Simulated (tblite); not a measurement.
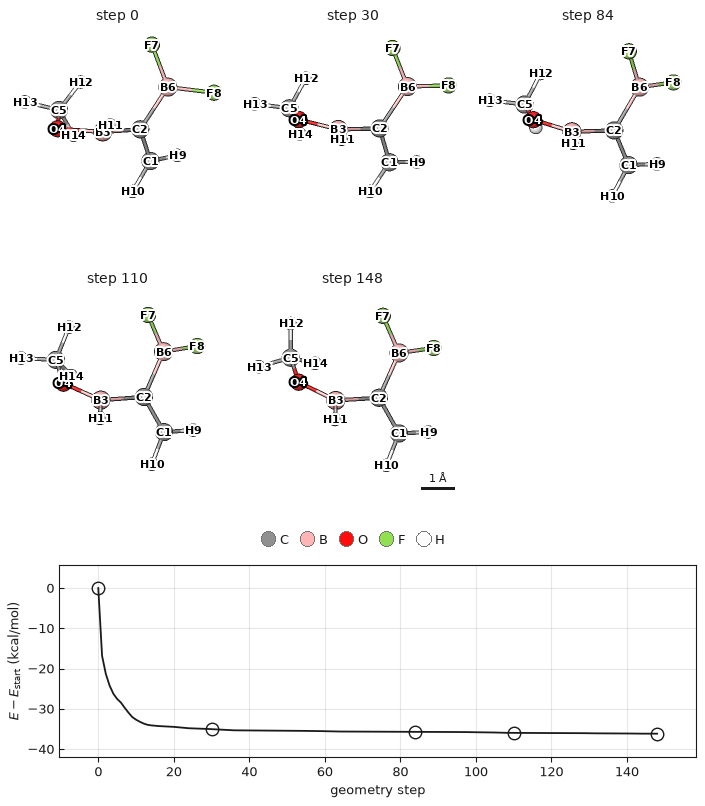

Frames of a relaxation of C$_{3}$H$_{6}$B$_{2}$F$_{2}$O, marked on the history of the run. Style: ball-and-stick. Shown at a tilt.

Method: GFN2-xTB geometry optimisation, gas phase in tblite. 

> What happens along the run?

The atom that moves furthest after the best rigid fit is H14 (1.10 Å). By element the largest moves are H 1.10 Å, F 1.00 Å, C 0.65 Å, O 0.35 Å, B 0.34 Å. Among the contacts that change: B3–O4 1.476 → 1.321 Å, B6–F8 1.454 → 1.324 Å, B6–F7 1.438 → 1.324 Å, C5–H13 1.131 → 1.092 Å. Among the angles between lasting bonds that change: B3–O4–C5 106.8° → 126.4°, C2–B6–F8 116.1° → 123.4°, O4–C5–H14 105.4° → 112.0°. Among other motions, groups turn about C2–B3 by about 60°, O4–C5 by about 55°, C2–B6 by about 40°. The energy falls by 36.2 kcal/mol in 148 geometry steps. From step 0 to 30: H11 moves most (0.45 Å), energy −35.0 kcal/mol. From step 30 to 84: F8 moves most (0.62 Å), energy −0.63 kcal/mol. From step 84 to 110: F7 moves most (0.51 Å), energy −0.29 kcal/mol. From step 110 to 148: H atoms move most (0.47 Å), energy −0.20 kcal/mol.

| step | E − E(0), kcal/mol |
| --- | --- |
| 0 | 0.00 |
| 1 | -16.82 |
| 2 | -21.34 |
| 3 | -24.24 |
| 4 | -26.27 |
| 5 | -27.55 |
| 6 | -28.46 |
| 7 | -29.75 |
| 8 | -30.96 |
| 9 | -32.04 |
| 10 | -32.70 |
| 17 | -34.34 |
| 25 | -34.86 |
| 32 | -35.16 |
| 39 | -35.36 |
| 46 | -35.44 |
| 54 | -35.47 |
| 61 | -35.58 |
| 68 | -35.65 |
| 75 | -35.66 |
| 83 | -35.68 |
| 90 | -35.70 |
| 97 | -35.77 |
| 104 | -35.87 |
| 112 | -35.99 |
| 119 | -36.01 |
| 126 | -36.02 |
| 133 | -36.09 |
| 141 | -36.14 |
| 148 | -36.17 |

The GFN2-xTB geometry optimisation behind this (14 atoms in its input) took 0.77 s of wall time on one thread of Arm Neoverse V1, with a peak memory of 0.18 GiB. The host was shared with other jobs.
